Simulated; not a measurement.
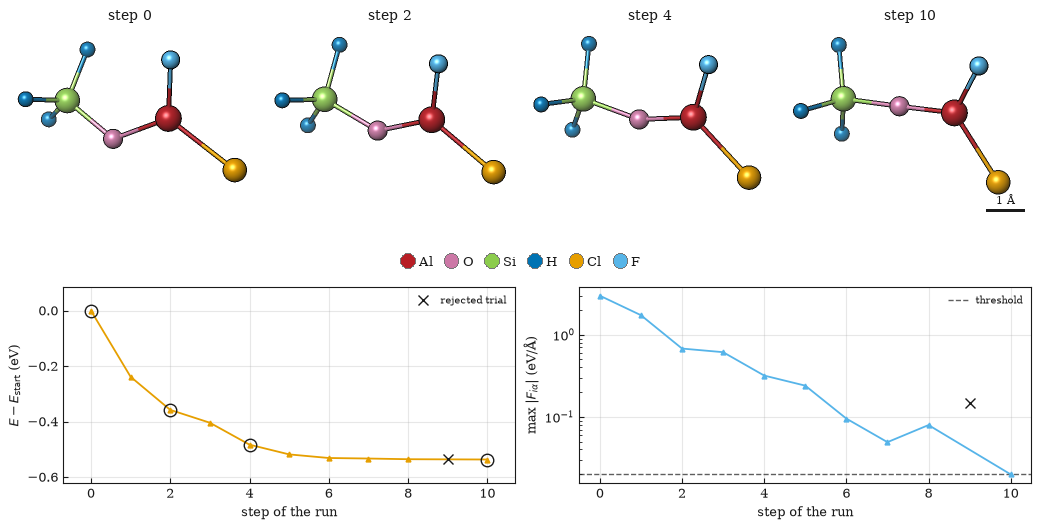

Frames of a relaxation of AlSiH₃OClF, marked on the history of the run. Style: ball-and-stick. Shown at a tilt.

The run prepares the start of a later molecular dynamics calculation, from a guessed geometry.

Level of theory: RKS B3LYP-D4/6-31G.

Input
```yaml
crystal:
  periodic: [false, false, false]
  atoms:
    - { symbol: Al, position_ang: [0.0, 0.0, 0.0] }
    - { symbol: O, position_ang: [0.0, 0.0, 1.78] }
    - { symbol: Si, position_ang: [-1.3147, -0.4067, 2.7436] }
    - { symbol: H, position_ang: [-2.239, -1.2403, 1.9804] }
    - { symbol: H, position_ang: [-0.8506, -1.1432, 3.9157] }
    - { symbol: H, position_ang: [-1.9987, 0.8095, 3.1733] }
    - { symbol: Cl, position_ang: [1.9312, 0.0, -1.115] }
    - { symbol: F, position_ang: [-1.4635, 0.0, -0.845] }
basis:
  gaussian: { orbitals: "6-31G" }
hamiltonian:
  xc: b3lyp
  dispersion: d4
relax:
  f_tol: 0.02
  max_steps: 40
```

Run as
```bash
dft run input.yaml --threads 1 --pin off --max-ram 2048MiB --backend cpu --events-out ev --progress --plain --runs-dir out
```

What happens along the run?

After 9 accepted moves (10 points after the start) the energy has fallen by 0.537 eV. Largest force component: 3 eV/Å at the start, 0.02 eV/Å at the end. The line search rejected the trial step at point 9 of the run, counted from 0. O2 moves most after the best rigid fit: 0.89 Å. Largest moves by element: O 0.89 Å, F 0.86 Å, H 0.85 Å, Cl 0.57 Å, Al 0.25 Å, Si 0.14 Å. Some distances before and after: Al1–O2 1.780 → 1.674 Å, Al1–Cl7 2.230 → 2.172 Å, Si3–H4 1.460 → 1.500 Å, O2–Si3 1.680 → 1.703 Å. Bond angles that change, for instance: Al1–O2–Si3 125.0° → 179.3°, Cl7–Al1–F8 120.0° → 116.4°. From step 0 to 2: H and F atoms move most (0.29 Å), energy −0.358 eV. From step 2 to 4: O and H and F atoms move most (0.30 Å), energy −0.125 eV. From step 4 to 10: O2 moves most (0.36 Å), energy −0.054 eV.

| step | E − E(0), eV | largest force component, eV/Å | note |
| --- | --- | --- | --- |
| 0 | 0.0000 | 2.9950 |  |
| 1 | -0.2386 | 1.7325 |  |
| 2 | -0.3580 | 0.6794 |  |
| 3 | -0.4044 | 0.6138 |  |
| 4 | -0.4835 | 0.3184 |  |
| 5 | -0.5186 | 0.2399 |  |
| 6 | -0.5316 | 0.0952 |  |
| 7 | -0.5335 | 0.0492 |  |
| 8 | -0.5359 | 0.0794 |  |
| 9 | -0.5337 | 0.1490 | rejected |
| 10 | -0.5370 | 0.0199 |  |

Limits of the set-up: the basis has no polarisation functions, which atoms past neon need.

The B3LYP-D4/6-31G relaxation behind this (8 atoms in its input) took 53 s of wall time on one thread of Arm Neoverse V1, with a peak memory of 0.19 GiB. The host was shared with other jobs. The program was a development build.
